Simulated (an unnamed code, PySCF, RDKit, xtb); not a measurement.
# C3H9BGeO2: ranking a sample of isomers, part 2 of 2

A sample of isomers of C3H9BGeO2 is drawn. Aim: find which of them has the lowest free energy at 298.15 K, then its properties. The sample is small against all isomers, and the most stable one of this formula need not be in it.

xtb, the unnamed code and PySCF; isolated molecules. Earlier steps stand in the parts before.

### 11 c301d at CCSD(T)/def2-SVP

Contents of input.yaml:

```yaml
crystal:
  periodic: [false, false, false]
  atoms:
    - {symbol: C, position_ang: [2.409419, 1.479323, -2.129608]}
    - {symbol: C, position_ang: [1.629050, 1.593605, -0.822093]}
    - {symbol: C, position_ang: [1.329578, 0.237400, -0.193652]}
    - {symbol: B, position_ang: [0.957670, -0.093401, 2.157690]}
    - {symbol: Ge, position_ang: [2.922217, -0.722838, 0.546672]}
    - {symbol: O, position_ang: [0.491613, 0.386244, 0.956909]}
    - {symbol: O, position_ang: [2.171272, -0.705772, 2.211126]}
    - {symbol: H, position_ang: [1.861119, 0.877122, -2.872724]}
    - {symbol: H, position_ang: [2.591745, 2.469924, -2.572363]}
    - {symbol: H, position_ang: [3.393931, 1.003784, -1.978327]}
    - {symbol: H, position_ang: [0.667450, 2.106979, -0.993695]}
    - {symbol: H, position_ang: [2.183304, 2.214637, -0.096842]}
    - {symbol: H, position_ang: [0.799998, -0.399506, -0.923090]}
    - {symbol: H, position_ang: [0.270763, 0.044601, 3.136126]}
    - {symbol: H, position_ang: [4.238593, 0.076385, 0.590676]}
    - {symbol: H, position_ang: [3.153162, -2.184209, 0.121007]}
basis:
  gaussian: {orbitals: def2-SVP}
correlation: {method: ccsd_t, frozen_orbitals: {C: 1, H: 0, B: 1, Ge: 9, O: 1}}
```

Run with:

```sh
dft run input.yaml --threads 4 --pin off --max-ram 7830MiB --events-out events.jsonl --progress --plain --runs-dir runs
```

The log of the run, cut to the lines that bear on the results:

```text
Warning: RAYON_NUM_THREADS=4 ignored (pool sized by the plan → 4); use --threads N
Functional definition: HF
  name "HF"
[...]
1620 factors; integrals over basis functions are off by at most 1.3e-3 eV
[...]
mean field -64443.22442226 eV, -2368.2448163318 hartree, gradient 9.7e-6 eV, S^2 0.000000; 0 other end points of the search recorded, 0 dependent functions left out
15 core orbitals not correlated: weight in the atoms' cores, before any rotation towards them, 1.000 or more for the frozen orbitals, at most 0.000 for the correlated occupied ones
reference -64443.22442226 eV, -2368.2448163318 hartree; 25, 25 occupied and 121, 121 virtual orbitals, 1620 factors
second order -29.94172491 eV of doubles, -0.00000000 eV of singles
cycle   1  -30.33678022 eV  change   -4.0e-1 eV  update   1.3e-1
[...]
cycle   9  -31.38159768 eV  change   -1.1e-5 eV  update   2.9e-5
perturbative correction -0.95709713 eV, -0.0351726709 hartree
Total energy: -64475.56311708 eV, -2369.4332414463 hartree
```

Wall time 66 s (4 threads of Arm Neoverse V1, shared host); peak memory 1.8 GiB.

### 12 Free energies and the winner

Energies in kcal/mol from c265c; G adds the thermal terms to the CCSD(T)/def2-SVP + MP2/def2-TZVPP - MP2/def2-SVP energy. The columns left of the relaxed level are at the tight-binding geometries.

```csv
label,SMILES,spin,GFN2-xTB,HF/STO-3G,r2SCAN-D4/def2-SVP,B3LYP-D3(BJ)/def2-SVP,HF/def2-SVP,MP2/def2-SVP,CCSD(T)/def2-SVP + MP2/def2-TZVPP - MP2/def2-SVP,G,share at equilibrium,T1
c265c,C[CH2][Ge@@H]1[CH2]OB[O]1,singlet,0.0,0.0,0.0,0.0,0.0,0.0,0.0,0.0,99.9 %,0.013
c301d,CC[C@@H]1OB[O][GeH2]1,singlet,-6.8,4.4,2.3,2.2,2.7,1.7,4.3,4.1,0.1 %,0.013
c734d,[GeH3][CH2][C@@H]1COBO1,singlet,6.3,11.7,22.8,21.2,20.8,22.4,25.8,25.1,< 0.1 %,0.012
```

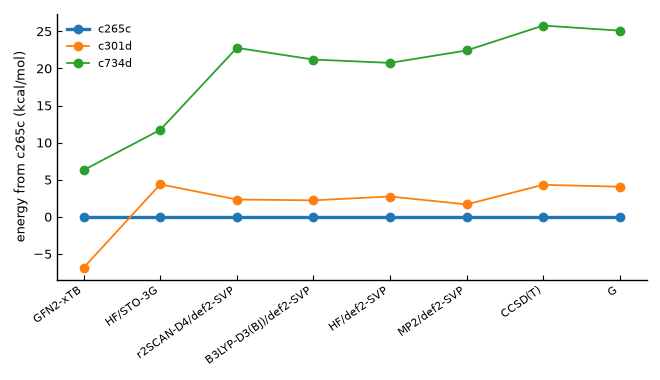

The finalists at each level, measured from c265c.

Lowest found: c265c, `C[CH2][Ge@@H]1[CH2]OB[O]1`, a singlet. Bond lengths: C1–C2 1.532 Å, C2–Ge5 1.959 Å, C3–Ge5 1.995 Å, C3–O6 1.427 Å, B4–O6 1.375 Å, B4–O7 1.359 Å, Ge5–O7 1.833 Å, C1–H8 1.102 Å, C1–H9 1.101 Å, C1–H10 1.102 Å, C2–H11 1.103 Å, C2–H12 1.104 Å, Ge5–H13 1.544 Å, C3–H14 1.102 Å, C3–H15 1.102 Å, B4–H16 1.204 Å. Some angles: C1–C2–Ge5 112.7°, C2–Ge5–C3 118.3°, C2–Ge5–O7 108.2°, C3–Ge5–O7 89.5°, Ge5–C3–O6 103.9°, C3–O6–B4 117.0°, O6–B4–O7 119.7°, B4–O7–Ge5 109.9°, C1–C2–H11 111.1°, C1–C2–H12 111.2°.

```xyz
16

C     1.9527    0.1343    1.7509
C     2.4674   -0.3818    0.4031
C     1.3542   -1.6886   -2.5244
B    -0.5460   -0.2782   -2.1957
Ge    1.1370   -1.4535   -0.5555
O     0.2925   -0.9139   -3.0807
O    -0.3340   -0.4037   -0.8592
H     1.6897   -0.6941    2.4288
H     1.0514    0.7532    1.6207
H     2.7121    0.7490    2.2610
H     2.7434    0.4529   -0.2623
H     3.3733   -0.9989    0.5316
H     0.6843   -2.6950    0.2432
H     1.2584   -2.7379   -2.8466
H     2.3219   -1.3083   -2.8906
H    -1.4499    0.3804   -2.6419
```

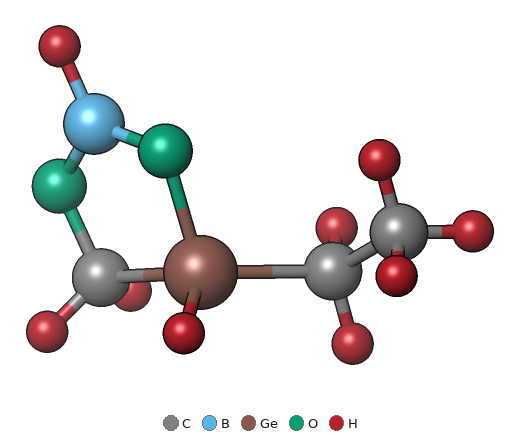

The lowest structure found, seen from a chosen angle (carbon grey, boron blue, germanium brown, oxygen teal, hydrogen red).

### 13 Density, orbitals and dipole (PBE0/def2-SVPD)

Contents of input.yaml:

```yaml
crystal:
  periodic: [false, false, false]
  atoms:
    - symbol: C
      position_ang: [1.952712, 0.134304, 1.750889]
    - symbol: C
      position_ang: [2.467442, -0.381786, 0.403137]
    - symbol: C
      position_ang: [1.354247, -1.688642, -2.524371]
    - symbol: B
      position_ang: [-0.546035, -0.278183, -2.195701]
    - symbol: Ge
      position_ang: [1.137043, -1.453517, -0.555514]
    - symbol: O
      position_ang: [0.292497, -0.913872, -3.080739]
    - symbol: O
      position_ang: [-0.334008, -0.403736, -0.859167]
    - symbol: H
      position_ang: [1.689710, -0.694110, 2.428800]
    - symbol: H
      position_ang: [1.051393, 0.753240, 1.620686]
    - symbol: H
      position_ang: [2.712060, 0.748950, 2.261047]
    - symbol: H
      position_ang: [2.743369, 0.452897, -0.262259]
    - symbol: H
      position_ang: [3.373315, -0.998943, 0.531646]
    - symbol: H
      position_ang: [0.684310, -2.695043, 0.243188]
    - symbol: H
      position_ang: [1.258395, -2.737866, -2.846579]
    - symbol: H
      position_ang: [2.321903, -1.308261, -2.890576]
    - symbol: H
      position_ang: [-1.449913, 0.380359, -2.641867]
basis:
  gaussian:
    orbitals: def2-SVPD
hamiltonian:
  xc: {name: PBE0}
output: {forces: true, orbitals: {seedname: orbitals}}
```

Run with:

```sh
dft run input.yaml --threads 4 --pin off --max-ram 7830MiB --events-out events.jsonl --progress --plain --runs-dir runs
```

The log of the run, cut to the lines that bear on the results:

```text
Warning: RAYON_NUM_THREADS=4 ignored (pool sized by the plan → 4); use --threads N
Functional definition: PBE0
  name "PBE0"
[...]
2056 factors; their error is unknown
[...]
mean field -64520.59044890 eV, -2371.0879653702 hartree, gradient 2.7e-5 eV, S^2 0.000000; 0 other end points of the search recorded, 0 dependent functions left out
[...]
reference -64520.59049340 eV, -2371.0879670053 hartree; 40, 40 occupied and 196, 196 virtual orbitals, 2056 factors
[...]
Atom 11 at     3.373315    -0.998943     0.531646 Å, force    -0.047307     0.043297     0.004228 eV/Å
Atom 12 at     0.684310    -2.695043     0.243188 Å, force     0.008744     0.054786    -0.037851 eV/Å
Atom 13 at     1.258395    -2.737866    -2.846579 Å, force    -0.038241     0.088719    -0.005699 eV/Å
Atom 14 at     2.321903    -1.308261    -2.890576 Å, force    -0.091876     0.007419    -0.010869 eV/Å
Atom 15 at    -1.449913     0.380359    -2.641867 Å, force     0.022946    -0.018802     0.005360 eV/Å
Dipole moment:     0.626480    -0.257502     0.298696 e Å
```

Wall time 9 s (4 threads of Arm Neoverse V1, shared host); peak memory 0.95 GiB.

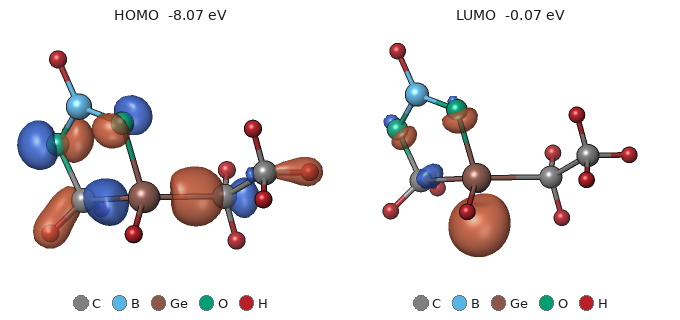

Frontier orbitals of this run, surfaces at ±0.2 Å^-3/2.

### 14 Electronic excitations (TD-PBE0/def2-SVPD)

An in-house driver calls PySCF's response routines at TD-PBE0/def2-SVPD; it has no typed input.

The log of the run:

```text
coarse grid: 60744 points
cycle   1  E = -2370.9231164884  dE =  6.647e-02  |g| = 9.378e-01  |ddm| = 5.599e+00
cycle   2  E = -2370.6248642263  dE =  2.983e-01  |g| = 1.551e+00  |ddm| = 3.684e+00
cycle   3  E = -2371.0832987813  dE = -4.584e-01  |g| = 1.512e-01  |ddm| = 2.529e+00
cycle   4  E = -2371.0868469389  dE = -3.548e-03  |g| = 7.654e-02  |ddm| = 2.790e-01
cycle   5  E = -2371.0878777943  dE = -1.031e-03  |g| = 2.345e-02  |ddm| = 9.560e-02
cycle   6  E = -2371.0879761052  dE = -9.831e-05  |g| = 4.616e-03  |ddm| = 2.746e-02
cycle   7  E = -2371.0879803164  dE = -4.211e-06  |g| = 6.848e-04  |ddm| = 7.286e-03
final grid: 128640 points
cycle   8  E = -2371.0880367392  dE = -2.218e-08  |g| = 8.643e-04  |ddm| = 7.721e-03
cycle   9  E = -2371.0880365776  dE =  1.616e-07  |g| = 1.184e-03  |ddm| = 2.734e-03
cycle  10  E = -2371.0880369301  dE = -3.524e-07  |g| = 9.863e-05  |ddm| = 1.551e-03
cycle  11  E = -2371.0880369321  dE = -2.059e-09  |g| = 2.392e-05  |ddm| = 1.453e-04
cycle  12  E = -2371.0880369322  dE = -1.132e-10  |g| = 5.845e-06  |ddm| = 4.485e-05
converged SCF energy = -2371.0880369322

Static polarisability (au): isotropic 83.959, principal 72.710 80.505 98.662

Singlet excitations
state   eV       nm        f      main configurations
  1   6.6954    185.2   0.02944   H->L 0.94
  2   6.9574    178.2   0.03745   H-1->L 0.93
  3   7.4469    166.5   0.00730   H->L+1 0.89
  4   7.6494    162.1   0.00415   H->L+2 0.72
  5   7.6629    161.8   0.00863   H-1->L+1 0.58, H-1->L+2 0.21, H->L+3 0.13
  6   7.6881    161.3   0.00218   H->L+3 0.58, H-2->L 0.08
  7   7.7805    159.4   0.00931   H-2->L 0.71
  8   7.8740    157.5   0.01401   H-3->L 0.30, H-1->L+3 0.29, H-1->L+2 0.11

Triplet excitations (Tamm-Dancoff, eV): 6.3118 6.5435 7.1010
```

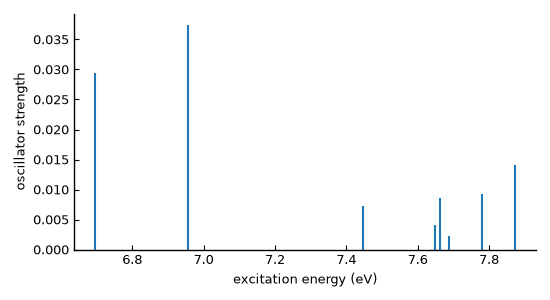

Vertical excitations as sticks.

The roots found:

```csv
excited state,energy (eV),strength
1,6.695,0.0294
2,6.957,0.0374
3,7.447,0.0073
4,7.649,0.0042
5,7.663,0.0086
6,7.688,0.0022
7,7.780,0.0093
8,7.874,0.0140
```

### 15 NMR shieldings (GIAO PBE0/pcSseg-1)

An in-house driver calls PySCF's response routines at GIAO PBE0/pcSseg-1; it has no typed input.

The log of the run:

```text
coarse grid: 60744 points
cycle   1  E = -2371.0958510823  dE =  5.692e-02  |g| = 1.243e+00  |ddm| = 3.582e+00
cycle   2  E = -2370.7727689282  dE =  3.231e-01  |g| = 1.788e+00  |ddm| = 1.877e+00
cycle   3  E = -2371.2834810332  dE = -5.107e-01  |g| = 2.477e-01  |ddm| = 1.355e+00
cycle   4  E = -2371.2928993674  dE = -9.418e-03  |g| = 1.046e-01  |ddm| = 1.985e-01
cycle   5  E = -2371.2945051978  dE = -1.606e-03  |g| = 3.161e-02  |ddm| = 7.842e-02
cycle   6  E = -2371.2946746447  dE = -1.694e-04  |g| = 7.460e-03  |ddm| = 2.156e-02
cycle   7  E = -2371.2946836134  dE = -8.969e-06  |g| = 1.131e-03  |ddm| = 5.821e-03
final grid: 128640 points
cycle   8  E = -2371.2947514399  dE =  5.762e-08  |g| = 1.323e-03  |ddm| = 2.405e-03
cycle   9  E = -2371.2947511233  dE =  3.167e-07  |g| = 1.805e-03  |ddm| = 2.544e-03
cycle  10  E = -2371.2947518565  dE = -7.332e-07  |g| = 1.846e-04  |ddm| = 1.409e-03
cycle  11  E = -2371.2947518631  dE = -6.613e-09  |g| = 5.532e-05  |ddm| = 1.598e-04
cycle  12  E = -2371.2947518636  dE = -4.834e-10  |g| = 6.887e-06  |ddm| = 3.407e-05
converged SCF energy = -2371.2947518636

GIAO shielding tensors (ppm)
atom      isotropic    diamagn.    paramagn.     s11        s22        s33       span
  0 C      174.503     247.763     -73.259    166.394    170.655    186.461     20.067
  1 C      169.807     252.397     -82.590    163.652    168.437    177.332     13.681
  2 C      128.387     252.094    -123.707     98.057    108.726    178.379     80.321
  3 B       73.476     197.971    -124.495     60.542     74.887     84.999     24.458
  4 Ge    1254.143    2756.051   -1501.908   1140.715   1279.627   1342.087    201.372
  5 O      198.884     394.458    -195.575     69.746    250.688    276.217    206.471
  6 O      190.001     397.306    -207.305     50.376    219.411    300.217    249.842
  7 H       30.139      30.047       0.092     25.451     28.328     36.638     11.187
  8 H       29.787      31.943      -2.156     24.211     29.480     35.670     11.459
  9 H       29.820      27.755       2.065     24.585     26.917     37.959     13.374
 10 H       30.262      31.704      -1.442     25.108     29.456     36.223     11.115
 11 H       30.432      28.633       1.799     25.072     28.914     37.310     12.238
 12 H       25.775      29.038      -3.264     19.934     20.600     36.790     16.856
 13 H       27.408      28.479      -1.070     22.618     26.099     33.507     10.889
 14 H       27.601      29.169      -1.568     23.080     26.731     32.993      9.912
 15 H       26.896      29.986      -3.091     23.623     25.452     31.613      7.990
```

Isotropic shieldings, averaged over atoms that the bond graph makes equivalent (absolute, not shifts):

```csv
atoms,shielding (ppm)
C1,174.5
C2,169.8
C3,128.4
B4,73.5
Ge5,1254.1
O6,198.9
O7,190.0
"H8, H9, H10",29.92
"H11, H12",30.35
H13,25.77
"H14, H15",27.50
H16,26.90
```

### 16 The cation at the same geometry (PBE0/def2-SVPD)

Contents of input.yaml:

```yaml
basis:
  gaussian:
    orbitals: def2-SVPD
crystal:
  periodic: [false, false, false]
  atoms:
    - {symbol: C, position_ang: [1.952712, 0.134304, 1.750889]}
    - {symbol: C, position_ang: [2.467442, -0.381786, 0.403137]}
    - {symbol: C, position_ang: [1.354247, -1.688642, -2.524371]}
    - {symbol: B, position_ang: [-0.546035, -0.278183, -2.195701]}
    - {symbol: Ge, position_ang: [1.137043, -1.453517, -0.555514]}
    - {symbol: O, position_ang: [0.292497, -0.913872, -3.080739]}
    - {symbol: O, position_ang: [-0.334008, -0.403736, -0.859167]}
    - {symbol: H, position_ang: [1.689710, -0.694110, 2.428800]}
    - {symbol: H, position_ang: [1.051393, 0.753240, 1.620686]}
    - {symbol: H, position_ang: [2.712060, 0.748950, 2.261047]}
    - {symbol: H, position_ang: [2.743369, 0.452897, -0.262259]}
    - {symbol: H, position_ang: [3.373315, -0.998943, 0.531646]}
    - {symbol: H, position_ang: [0.684310, -2.695043, 0.243188]}
    - {symbol: H, position_ang: [1.258395, -2.737866, -2.846579]}
    - {symbol: H, position_ang: [2.321903, -1.308261, -2.890576]}
    - {symbol: H, position_ang: [-1.449913, 0.380359, -2.641867]}
total_charge: 1
magnetization:
  spin_polarized: true
  initial_magnetization: 1
hamiltonian:
  xc: {name: PBE0}
```

Run with:

```sh
dft run input.yaml --threads 4 --pin off --max-ram 7830MiB --events-out events.jsonl --progress --plain --runs-dir runs
```

The log of the run, cut to the lines that bear on the results:

```text
Warning: RAYON_NUM_THREADS=4 ignored (pool sized by the plan → 4); use --threads N
Functional definition: PBE0
  name "PBE0"
[...]
2056 factors; their error is unknown
[...]
mean field -64510.70476679 eV, -2370.7246732532 hartree, gradient 1.1e-5 eV, S^2 0.758433; 4 other end points of the search recorded, 0 dependent functions left out
reference -64510.70480937 eV, -2370.7246748182 hartree; 40, 39 occupied and 196, 197 virtual orbitals, 2056 factors
Total energy: -64510.70480937 eV, -2370.7246748182 hartree
```

Run time: 26 s. Hardware: 4 threads of Arm Neoverse V1, shared host; peak memory 1.3 GiB.

Difference from the parent: 9.89 eV.

### 17 The anion at the same geometry (PBE0/def2-SVPD)

Contents of input.yaml:

```yaml
crystal:
  periodic: [false, false, false]
  atoms:
    - symbol: C
      position_ang: [1.952712, 0.134304, 1.750889]
    - symbol: C
      position_ang: [2.467442, -0.381786, 0.403137]
    - symbol: C
      position_ang: [1.354247, -1.688642, -2.524371]
    - symbol: B
      position_ang: [-0.546035, -0.278183, -2.195701]
    - symbol: Ge
      position_ang: [1.137043, -1.453517, -0.555514]
    - symbol: O
      position_ang: [0.292497, -0.913872, -3.080739]
    - symbol: O
      position_ang: [-0.334008, -0.403736, -0.859167]
    - symbol: H
      position_ang: [1.689710, -0.694110, 2.428800]
    - symbol: H
      position_ang: [1.051393, 0.753240, 1.620686]
    - symbol: H
      position_ang: [2.712060, 0.748950, 2.261047]
    - symbol: H
      position_ang: [2.743369, 0.452897, -0.262259]
    - symbol: H
      position_ang: [3.373315, -0.998943, 0.531646]
    - symbol: H
      position_ang: [0.684310, -2.695043, 0.243188]
    - symbol: H
      position_ang: [1.258395, -2.737866, -2.846579]
    - symbol: H
      position_ang: [2.321903, -1.308261, -2.890576]
    - symbol: H
      position_ang: [-1.449913, 0.380359, -2.641867]
basis:
  gaussian:
    orbitals: def2-SVPD
total_charge: -1
magnetization:
  spin_polarized: true
  initial_magnetization: 1
hamiltonian:
  xc: pbe0
scf:
  lower_state_search: off
```

Run with:

```sh
dft run input.yaml --threads 4 --pin off --max-ram 7830MiB --events-out events.jsonl --progress --plain --runs-dir runs
```

The log of the run, cut to the lines that bear on the results:

```text
Warning: RAYON_NUM_THREADS=4 ignored (pool sized by the plan → 4); use --threads N
Functional definition: PBE0
  name "PBE0"
[...]
2056 factors; their error is unknown
[...]
mean field -64519.39326982 eV, -2371.0439698503 hartree, gradient 1.5e-6 eV, S^2 0.750827; 0 other end points of the search recorded, 0 dependent functions left out
reference -64519.39332367 eV, -2371.0439718292 hartree; 41, 40 occupied and 195, 196 virtual orbitals, 2056 factors
Total energy: -64519.39332367 eV, -2371.0439718292 hartree
Checks for a lower state left out: stability, starts, cluster_reference, orbital_swaps, neighbouring_geometries, increment
```

Run time: 13 s. Hardware: 4 threads of Arm Neoverse V1, shared host; peak memory 1.1 GiB.

Parent less the species with the added electron: -1.20 eV. The extra electron isn't bound at this geometry, so the number measures the basis, not the molecule.

### 18 The triplet at the same geometry (PBE0/def2-SVPD)

Edit input.yaml of step 17 so:

```diff
@@ -38,9 +38,6 @@
     orbitals: def2-SVPD
-total_charge: -1
 magnetization:
   spin_polarized: true
-  initial_magnetization: 1
+  initial_magnetization: 2
 hamiltonian:
   xc: pbe0
-scf:
-  lower_state_search: off
```

Run with:

```sh
dft run input.yaml --threads 4 --pin off --max-ram 7830MiB --events-out events.jsonl --progress --plain --runs-dir runs
```

The log of the run, cut to the lines that bear on the results:

```text
Warning: RAYON_NUM_THREADS=4 ignored (pool sized by the plan → 4); use --threads N
Functional definition: PBE0
  name "PBE0"
[...]
2056 factors; their error is unknown
[...]
mean field -64514.26077265 eV, -2370.8553540584 hartree, gradient 6.4e-6 eV, S^2 2.007286; 6 other end points of the search recorded, 0 dependent functions left out
reference -64514.26083269 eV, -2370.8553562647 hartree; 41, 39 occupied and 195, 197 virtual orbitals, 2056 factors
Total energy: -64514.26083269 eV, -2370.8553562647 hartree
```

It took 43 s on 4 threads of Arm Neoverse V1, shared host; peak memory 1.8 GiB.

It lies 6.33 eV above the singlet.

### 19 Outcome

This closing draws on all 2 parts.

| quantity | value |
| --- | --- |
| lowest structure found | C[CH2][Ge@@H]1[CH2]OB[O]1, singlet |
| next finalist | CC[C@@H]1OB[O][GeH2]1, singlet, 4.1 kcal/mol higher in G |
| share at equilibrium, among the finalists | 99.9 % |
| funnel | 24 starts, 18 minima at GFN2-xTB, 10 screening runs, 3 relaxed, 3 ranked |
| dipole moment (PBE0/def2-SVPD) | 3.56 D |
| HOMO energy (PBE0/def2-SVPD) | -8.07 eV |
| LUMO energy (PBE0/def2-SVPD) | -0.07 eV |
| HOMO–LUMO gap (PBE0/def2-SVPD) | 8.00 eV |
| lowest excitation (TD-PBE0/def2-SVPD) | 6.70 eV (f = 0.029) |
| strongest of the states computed, same level | 6.96 eV (f = 0.037) |
| lowest triplet excitation, same level, Tamm-Dancoff | 6.31 eV |
| vertical ionisation energy | 9.89 eV |
| vertical electron affinity | -1.20 eV (unbound: the value depends on the basis) |
| vertical triplet less singlet | +6.33 eV |

In words: `C[CH2][Ge@@H]1[CH2]OB[O]1` comes out lowest. The margin of 4.1 kcal/mol over the next finalist is beyond the usual error of the last level; it says nothing of structures that weren't ranked. HF/STO-3G, r2SCAN-D4/def2-SVP, B3LYP-D3(BJ)/def2-SVP, HF/def2-SVP and MP2/def2-SVP already put its bonding pattern lowest among the structures in one piece; GFN2-xTB favours the singlet CC[C@@H]1OB[O][GeH2]1. One minimum inside the window was never screened. The search is not exhaustive (a finite list of starts, one conformer a finalist), so a lower isomer can't be ruled out. Only 8 drawn patterns were tried, so whole families of isomers are missing, and the result ranks this sample alone. The lowest isomer need not be the one that is made and kept in a bottle, which depends on barriers.
